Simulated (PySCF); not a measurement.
## C₆H₄F₃N: NMR shielding calculation

C₆H₄F₃N, SMILES N#CC(F)=C1CC(F)(F)C1, computed with GIAO wB97X-D/pcSseg-1 NMR shielding, non-relativistic, gas phase (PySCF 2.14.0).

The geometry comes from this level: GFN2-xTB. It belongs to a series of runs on one base structure; here: wB97X-D/pcSseg-1; level_shift 0.1; aux def2-qzvpp-jkfit. Figures and captions count atoms from 1; the log counts them from 0 in places.

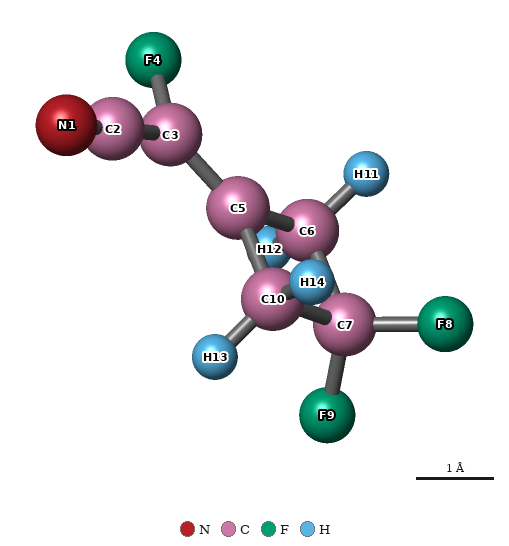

Figure 1. The structure (ball-and-stick view, seen at a tilt; atoms are numbered from 1 in the order of the input).

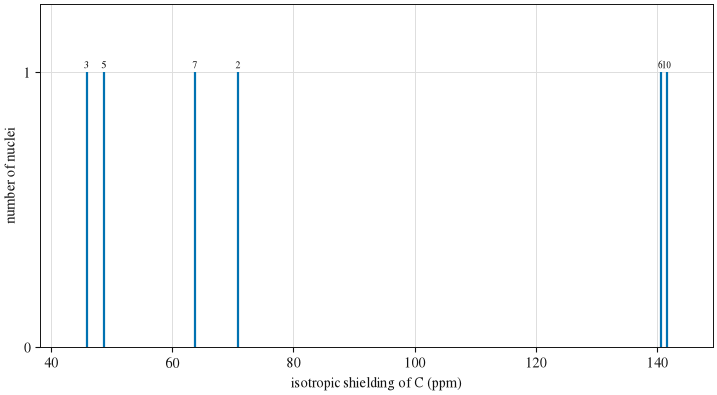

Figure 2. Isotropic shieldings of the carbon nuclei in this fixed geometry, labelled by atom number; shielding grows to the right, so chemical shift grows to the left. The least shielded is C3 (45.9 ppm), the most shielded C10 (141.6 ppm).

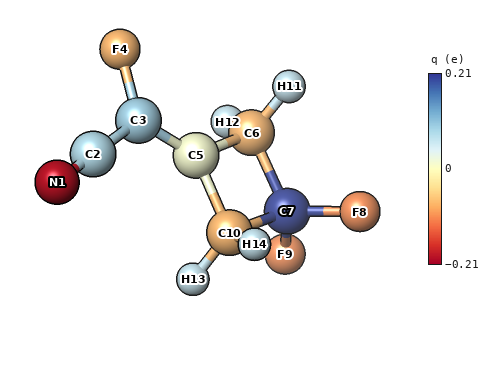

Figure 3. Hirshfeld charges, as the colour of each atom (ball-and-stick view, seen at a tilt; atoms are numbered from 1 in the order of the input). By element: N −0.19, C −0.08 to +0.20, F −0.11 to −0.08 and H +0.06 e.

The input and output of the run follow.

## The input
```
{"job": {"kind": "nmr", "xc": "wB97X-D", "basis": "pcSseg-1", "pop": true, "scf": {"level_shift": 0.1, "aux": "def2-qzvpp-jkfit"}}, "charge": 0, "multiplicity": 1}
N      3.360010    -1.283120    -0.979108
C      2.629725    -0.677110    -0.338498
C      1.707883     0.063656     0.441597
F      2.234674     0.762870     1.468459
C      0.399530     0.089609     0.199730
C     -0.760365     0.779959     0.860413
C     -1.672633     0.125806    -0.189099
F     -2.337456     0.989481    -0.990514
F     -2.612324    -0.710514     0.309010
C     -0.463314    -0.566701    -0.839988
H     -0.741196     1.868286     0.815611
H     -0.966069     0.468272     1.883860
H     -0.503232    -1.654153    -0.796525
H     -0.275910    -0.256814    -1.867115
```

The first line tells a small driver script what to run in PySCF; the rest is the geometry in Å.

Launch command:
```bash
OMP_NUM_THREADS=1 python <driver script> task.json out
```

## Output
```
final grid: 134544 points
cycle   1  E = -584.7681815095  dE =  2.093e+00  |g| = 1.095e+00  |ddm| = 3.615e+00
cycle   2  E = -584.7378354856  dE =  3.035e-02  |g| = 1.285e+00  |ddm| = 1.540e+00
cycle   3  E = -585.0105413491  dE = -2.727e-01  |g| = 1.319e-01  |ddm| = 6.741e-01
cycle   4  E = -585.0134921227  dE = -2.951e-03  |g| = 5.270e-02  |ddm| = 1.145e-01
cycle   5  E = -585.0140674091  dE = -5.753e-04  |g| = 1.398e-02  |ddm| = 5.239e-02
cycle   6  E = -585.0141104125  dE = -4.300e-05  |g| = 4.098e-03  |ddm| = 1.562e-02
cycle   7  E = -585.0141152618  dE = -4.849e-06  |g| = 1.012e-03  |ddm| = 5.965e-03
cycle   8  E = -585.0141157563  dE = -4.944e-07  |g| = 4.461e-04  |ddm| = 2.377e-03
cycle   9  E = -585.0141158361  dE = -7.981e-08  |g| = 1.214e-04  |ddm| = 8.730e-04
cycle  10  E = -585.0141158434  dE = -7.291e-09  |g| = 5.009e-05  |ddm| = 2.568e-04
cycle  11  E = -585.0141158444  dE = -1.020e-09  |g| = 2.290e-05  |ddm| = 8.074e-05
cycle  12  E = -585.0141158446  dE = -2.051e-10  |g| = 6.003e-06  |ddm| = 3.504e-05
level shift removed, Fock matrix diagonalised once more
converged SCF energy = -585.0141158446

GIAO shielding tensors (ppm)
atom      isotropic    diamagn.    paramagn.     s11        s22        s33       span
  0 N      -63.445     338.925    -402.370   -230.295   -182.518    222.478    452.773
  1 C       70.893     262.276    -191.383    -43.152    -39.883    295.714    338.866
  2 C       45.906     243.540    -197.634    -49.264     87.346     99.637    148.901
  3 F      307.232     471.571    -164.339    247.149    305.615    368.933    121.784
  4 C       48.811     263.246    -214.435    -60.039     39.386    167.086    227.124
  5 C      140.591     248.679    -108.087    129.974    130.046    161.754     31.780
  6 C       63.818     249.421    -185.604     38.982     49.031    103.441     64.459
  7 F      284.971     471.445    -186.474    194.025    326.090    334.797    140.772
  8 F      284.785     471.447    -186.661    193.771    325.836    334.749    140.979
  9 C      141.555     247.785    -106.230    125.617    133.614    165.435     39.818
 10 H       28.183      28.717      -0.534     24.732     27.560     32.255      7.523
 11 H       28.181      28.721      -0.539     24.731     27.560     32.252      7.521
 12 H       28.212      29.678      -1.466     24.731     27.779     32.127      7.396
 13 H       28.209      29.677      -1.468     24.725     27.774     32.129      7.404
```

## Key numbers

| quantity | value |
| --- | --- |
| outcome | converged |
| total energy | −585.014116 hartree |
| HOMO | −10.00 eV |
| LUMO | −0.18 eV |
| dipole moment | 2.19 D |
| isotropic shielding, N | −63.4 ppm |
| isotropic shielding, C | 45.9 to 141.6 ppm |
| isotropic shielding, F | 284.8 to 307.2 ppm |
| isotropic shielding, H | 28.2 ppm |
| hardware | 1 CPU thread, shared host |
| wall time | 34 s |
| peak memory | 0.9 GiB |

Settings chosen away from the usual ones: wB97X-D/pcSseg-1; level_shift 0.1; aux def2-qzvpp-jkfit.

Hardware used: one thread of Arm Neoverse V2. The machine was shared with other jobs.
